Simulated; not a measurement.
# C2HClOS: molecular dynamics

The plan is to follow the molecule's vibrations and see whether its bonds hold. The start is relaxed first. Runs: 150 steps of 0.25 fs at constant energy (fourth-order Milne integrator), with velocities drawn for 400 K; 150 steps of 0.5 fs at constant energy, with velocities drawn for 500 K. SMILES of the start: S=C1OC1Cl.

Method: RKS B3LYP/def2-SVP.

## 1. The system as given

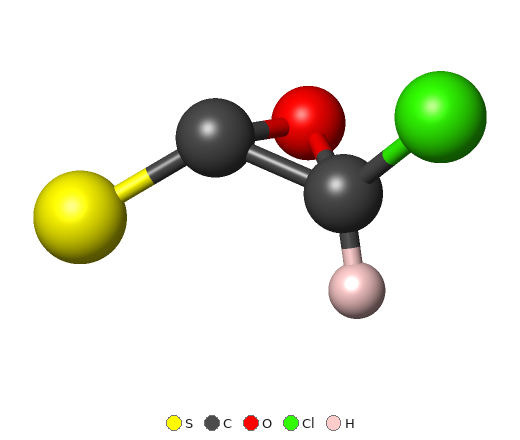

Start, viewed from a chosen angle; sulfur yellow, carbon dark grey, oxygen red, chlorine green, hydrogen pink.

As a file:

```xyz
6

S    -0.5268   -1.8950    1.1775
C    -0.5424   -0.2976    0.6683
O    -1.1267    0.0995   -0.5149
C     0.3694    0.3380   -0.3460
Cl    0.8714    1.9472   -0.1238
H     0.9972   -0.2560   -0.9072
```

## 2. Relaxing the start

File input.yaml:

```yaml
crystal:
  periodic: [false, false, false]
  atoms:
    - { symbol: S, position_ang: [-0.5268, -1.895, 1.1775] }
    - { symbol: C, position_ang: [-0.5424, -0.2976, 0.6683] }
    - { symbol: O, position_ang: [-1.1267, 0.0995, -0.5149] }
    - { symbol: C, position_ang: [0.3694, 0.338, -0.346] }
    - { symbol: Cl, position_ang: [0.8714, 1.9472, -0.1238] }
    - { symbol: H, position_ang: [0.9972, -0.256, -0.9072] }
basis:
  gaussian: { orbitals: def2-SVP }
hamiltonian:
  xc: b3lyp
relax:
  f_tol: 0.02
  max_steps: 40
```

Run with:

```console
> dft run input.yaml --threads 1 --pin off --max-ram 2048MiB --backend cpu --events-out ev --progress --plain --runs-dir out
```

What it wrote, cut to the lines that bear on the results:

```text
Warning: RAYON_NUM_THREADS=1 ignored (pool sized by the plan → 1); use --threads N
[...]
Functional definition: B3LYP
[...]
875 factors; integrals over basis functions are off by at most 2.0e-4 eV
[...]
mean field -27482.06798009 eV, -1009.9473702534 hartree, gradient 2.9e-5 eV, S^2 0.000000; 0 other end points of the search recorded, 0 dependent functions left out
[...]
reference -27482.06816888 eV, -1009.9473771915 hartree; 27, 27 occupied and 56, 56 virtual orbitals, 875 factors
relax step   1: F+E_penalty+E_count = -27482.06798009 eV  Δ(F+E_penalty+E_count) = +0.000e0 eV  max|allowed force component| = 3.758e0 eV/Å  Δτ_max = 0.0000 Å  (29 SCF iters, accepted)
[...]
relax step   3: F+E_penalty+E_count = -27483.28552104 eV  Δ(F+E_penalty+E_count) = -4.233e-1 eV  max|allowed force component| = 2.348e0 eV/Å  Δτ_max = 0.1959 Å  (37 SCF iters, accepted)
[...]
relax step   5: F+E_penalty+E_count = -27483.51292575 eV  Δ(F+E_penalty+E_count) = -5.735e-2 eV  max|allowed force component| = 3.183e-1 eV/Å  Δτ_max = 0.0794 Å  (33 SCF iters, accepted)
[...]
relax step   7: F+E_penalty+E_count = -27483.52203028 eV  Δ(F+E_penalty+E_count) = -1.193e-3 eV  max|allowed force component| = 6.224e-2 eV/Å  Δτ_max = 0.0072 Å  (33 SCF iters, accepted)
[...]
relax step   8: F+E_penalty+E_count = -27483.52201788 eV  Δ(F+E_penalty+E_count) = +1.240e-5 eV  max|allowed force component| = 4.852e-2 eV/Å  Δτ_max = 0.0111 Å  (33 SCF iters, rejected (line search))
[...]
relax step   9: F+E_penalty+E_count = -27483.52224034 eV  Δ(F+E_penalty+E_count) = -2.101e-4 eV  max|allowed force component| = 1.761e-2 eV/Å  Δτ_max = 0.0055 Å  (25 SCF iters, accepted)
875 factors; integrals over basis functions are off by at most 2.3e-4 eV
mean field -27483.52224034 eV, -1010.0008133322 hartree, gradient 1.9e-5 eV, S^2 0.000000; 1 other end points of the search recorded, 0 dependent functions left out
[...]
reference -27483.52243245 eV, -1010.0008203918 hartree; 27, 27 occupied and 56, 56 virtual orbitals, 875 factors
Total energy: -27483.52243245 eV, -1010.0008203918 hartree
Atom 0 at    -0.696034    -1.654809     1.580627 Å, force    -0.000203     0.000505     0.002962 eV/Å
Atom 1 at    -0.414465    -0.606060     0.407026 Å, force    -0.004993    -0.012330     0.005285 eV/Å
Atom 2 at    -1.055482     0.039671    -0.573798 Å, force     0.008430     0.003358    -0.001301 eV/Å
Atom 3 at     0.375750     0.303587    -0.402035 Å, force    -0.005269     0.017609    -0.000582 eV/Å
Atom 4 at     0.830052     1.892096     0.174334 Å, force    -0.001356    -0.004263     0.000068 eV/Å
Atom 5 at     1.002278    -0.038385    -1.232254 Å, force     0.003391    -0.004879    -0.006431 eV/Å
Dipole moment:     0.293441     0.059502    -0.264263 e Å
```

Run time: 35 s. Hardware: 1 thread of Arm Neoverse V1, shared host; peak memory 0.16 GiB.

Relaxation path:

```csv
step,energy from step 1 (eV),largest force component (eV/Å)
1,0.0000,3.7579
2,-0.7942,2.7267
3,-1.2175,2.3482
4,-1.3876,1.1887
5,-1.4449,0.3183
6,-1.4529,0.1114
7,-1.4541,0.0622
8x,-1.4540,0.0485
9,-1.4543,0.0176
```

Step 1 is the start. 1 step was tried and not accepted (marked x).

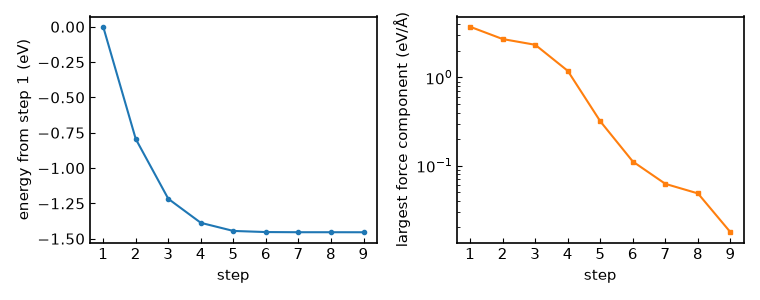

Energy and largest force along the relaxation.

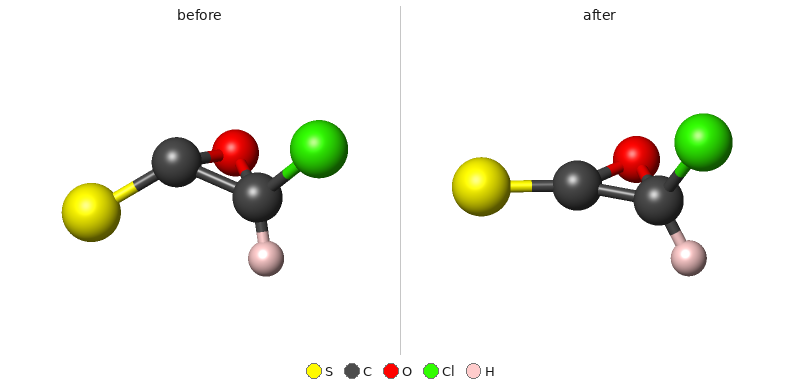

Before and after, at one scale.

After: Bond lengths: S1–C2 1.599 Å, C2–O3 1.338 Å, C2–C4 1.451 Å, O3–C4 1.465 Å, C4–Cl5 1.750 Å, C4–H6 1.095 Å. Angles: S1–C2–O3 140.4°, S1–C2–C4 156.4°, O3–C2–C4 63.2°, C2–O3–C4 62.2°, C2–C4–O3 54.6°, C2–C4–Cl5 121.8°, C2–C4–H6 122.6°, O3–C4–Cl5 117.1°, O3–C4–H6 114.4°, Cl5–C4–H6 112.6°.

## 3. Run 1

150 steps of 0.25 fs at constant energy (fourth-order milne integrator), with velocities drawn for 400 K, from the relaxed start.

File input.yaml:

```yaml
crystal:
  periodic: [false, false, false]
  atoms:
    - { symbol: S, position_ang: [-0.696034, -1.654809, 1.580627] }
    - { symbol: C, position_ang: [-0.414465, -0.60606, 0.407026] }
    - { symbol: O, position_ang: [-1.055482, 0.039671, -0.573798] }
    - { symbol: C, position_ang: [0.37575, 0.303587, -0.402035] }
    - { symbol: Cl, position_ang: [0.830052, 1.892096, 0.174334] }
    - { symbol: H, position_ang: [1.002278, -0.038385, -1.232254] }
basis:
  gaussian: { orbitals: def2-SVP }
hamiltonian:
  xc: b3lyp
md:
  timestep: 0.25
  n_steps: 150
  ensemble: nve_milne
  temperature: 400.0
  initial_velocities: maxwell_boltzmann
  seed: 367459
```

Run with:

```console
> dft run input.yaml --threads 1 --pin off --max-ram 2048MiB --backend cpu --events-out ev --progress --plain --runs-dir out
```

What it wrote, cut to the lines that bear on the results:

```text
Warning: RAYON_NUM_THREADS=1 ignored (pool sized by the plan → 1); use --threads N
[...]
[... 1 set-up line as earlier in the session ...]
[...]
868 factors; integrals over basis functions are off by at most 2.5e-4 eV
[...]
mean field -27483.52220712 eV, -1010.0008121113 hartree, gradient 4.3e-5 eV, S^2 0.000000; 0 other end points of the search recorded, 0 dependent functions left out
[...]
reference -27483.52239826 eV, -1010.0008191354 hartree; 27, 27 occupied and 56, 56 virtual orbitals, 868 factors
md step     0: t =     0.00 fs  T =   400.0 K  F+E_penalty+E_count = -27483.52220712 eV  E_kin = 0.206816 eV  conserved = -27483.31539112 eV  (28 SCF iters)
[...]
md step    19: t =     4.75 fs  T =   199.4 K  F+E_penalty+E_count = -27483.41850055 eV  E_kin = 0.103111 eV  conserved = -27483.31538951 eV  (26 SCF iters)
[...]
md step    38: t =     9.50 fs  T =    61.2 K  F+E_penalty+E_count = -27483.34701136 eV  E_kin = 0.031622 eV  conserved = -27483.31538975 eV  (26 SCF iters)
[...]
md step    57: t =    14.25 fs  T =   194.1 K  F+E_penalty+E_count = -27483.41575000 eV  E_kin = 0.100361 eV  conserved = -27483.31538945 eV  (26 SCF iters)
[...]
md step    74: t =    18.50 fs  T =   289.6 K  F+E_penalty+E_count = -27483.46510302 eV  E_kin = 0.149713 eV  conserved = -27483.31539040 eV  (26 SCF iters)
md step    75: t =    18.75 fs  T =   291.4 K  F+E_penalty+E_count = -27483.46603242 eV  E_kin = 0.150642 eV  conserved = -27483.31539036 eV  (25 SCF iters)
```

## 4. More of the same log: dynamics from the start

Output, continued, cut to the lines that bear on the results:

```text
md step    76: t =    19.00 fs  T =   292.7 K  F+E_penalty+E_count = -27483.46673856 eV  E_kin = 0.151348 eV  conserved = -27483.31539040 eV  (25 SCF iters)
[...]
md step    94: t =    23.50 fs  T =   218.4 K  F+E_penalty+E_count = -27483.42828778 eV  E_kin = 0.112898 eV  conserved = -27483.31539004 eV  (27 SCF iters)
[...]
md step   112: t =    28.00 fs  T =   116.5 K  F+E_penalty+E_count = -27483.37561122 eV  E_kin = 0.060221 eV  conserved = -27483.31539006 eV  (27 SCF iters)
[...]
md step   130: t =    32.50 fs  T =   154.6 K  F+E_penalty+E_count = -27483.39532317 eV  E_kin = 0.079934 eV  conserved = -27483.31538961 eV  (26 SCF iters)
[...]
md step   148: t =    37.00 fs  T =   231.2 K  F+E_penalty+E_count = -27483.43493181 eV  E_kin = 0.119542 eV  conserved = -27483.31538942 eV  (26 SCF iters)
[...]
md step   149: t =    37.25 fs  T =   239.1 K  F+E_penalty+E_count = -27483.43901207 eV  E_kin = 0.123622 eV  conserved = -27483.31538957 eV  (26 SCF iters)
[...]
md step   150: t =    37.50 fs  T =   247.0 K  F+E_penalty+E_count = -27483.44311095 eV  E_kin = 0.127721 eV  conserved = -27483.31538956 eV  (30 SCF iters)
Total energy: -27483.44330154 eV, -1009.9979123848 hartree
Atom 0 at    -0.691891    -1.637609     1.576702 Å, force    -0.247751    -0.903915     0.963127 eV/Å
Atom 1 at    -0.421899    -0.638322     0.397448 Å, force     0.476737     1.444875    -1.511436 eV/Å
Atom 2 at    -1.068896     0.049495    -0.563609 Å, force     0.862604    -0.329081     0.270324 eV/Å
Atom 3 at     0.409577     0.263454    -0.418240 Å, force    -1.063759     0.641062     0.284915 eV/Å
Atom 4 at     0.823593     1.895955     0.184081 Å, force     0.023651    -0.747273    -0.214291 eV/Å
Atom 5 at     0.996085    -0.014434    -1.304697 Å, force    -0.051482    -0.105668     0.207362 eV/Å
Dipole moment:     0.291582     0.007477    -0.258072 e Å
```

Run time: 7.4 min. Hardware: 1 thread of Arm Neoverse V1, shared host; peak memory 0.16 GiB.

## 5. Frames and traces

One step in 8; energies are changes from step 0:

```csv
time (fs),T (K),potential energy change (meV/atom),total energy change (meV/atom)
0.0,400,0.0,0.00
2.0,355,3.9,0.00
4.0,246,13.3,0.00
6.0,129,23.3,0.00
8.0,61,29.2,0.00
10.0,69,28.5,0.00
12.0,123,23.9,0.00
14.0,186,18.4,0.00
16.0,246,13.2,0.00
18.0,285,9.9,0.00
20.0,294,9.2,0.00
22.0,266,11.5,0.00
24.0,200,17.2,0.00
26.0,140,22.4,0.00
28.0,116,24.4,0.00
30.0,126,23.6,0.00
32.0,150,21.6,0.00
34.0,168,20.0,0.00
36.0,202,17.0,0.00
37.5,247,13.2,0.00
```

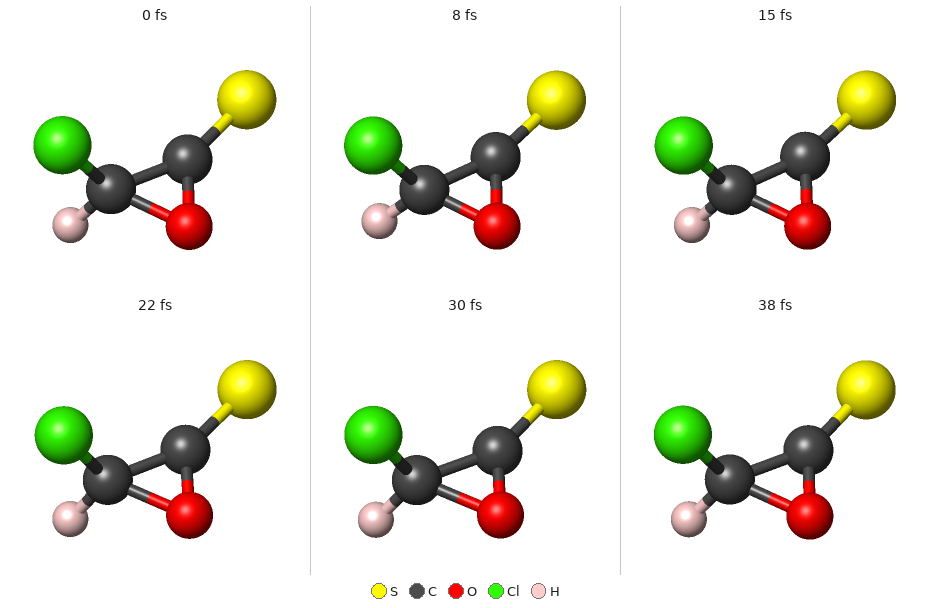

The system at six times, viewed from a chosen angle. Sticks join atoms within a bonding distance in each frame.

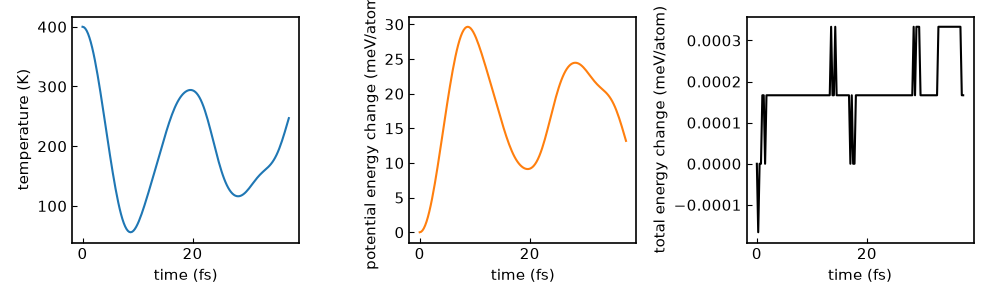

Traces against time; each panel has its own scale.

(Continued in part 2 of 2.)
